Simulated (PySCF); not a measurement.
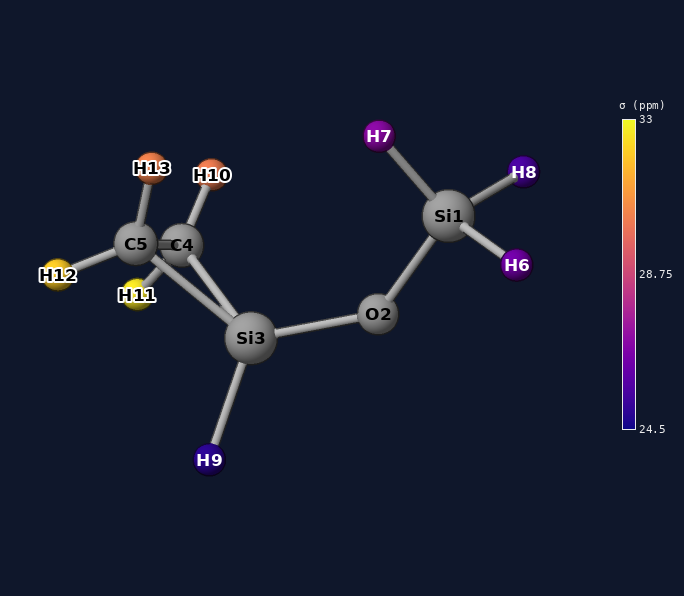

Atoms are coloured by their isotropic NMR shieldings (H only, the others grey). Geometry: a distorted geometry made from a computed GFN2-xTB structure, not a minimum. Level of theory: GIAO PBE0/pcSseg-1 NMR shielding, non-relativistic, gas phase (PySCF 2.14.0).

Which H atom is the most shielded (lowest chemical shift)?

Answer. H11 (32.61 ppm).

Which H atom is the least shielded (highest chemical shift)?

Answer. H9 (24.95 ppm).

How wide is the range of H shifts?

Answer. 7.66 ppm.

List the isotropic NMR shieldings of the H atoms.

```csv
atom,σ (ppm)
H6,26.37
H7,26.93
H8,25.54
H9,24.95
H10,30.25
H11,32.61
H12,32.08
H13,30.41
```

Time and hardware: the PBE0/pcSseg-1 NMR shielding run behind this (13 atoms in its input) took 9.1 s of wall time on one thread (processor not recorded).
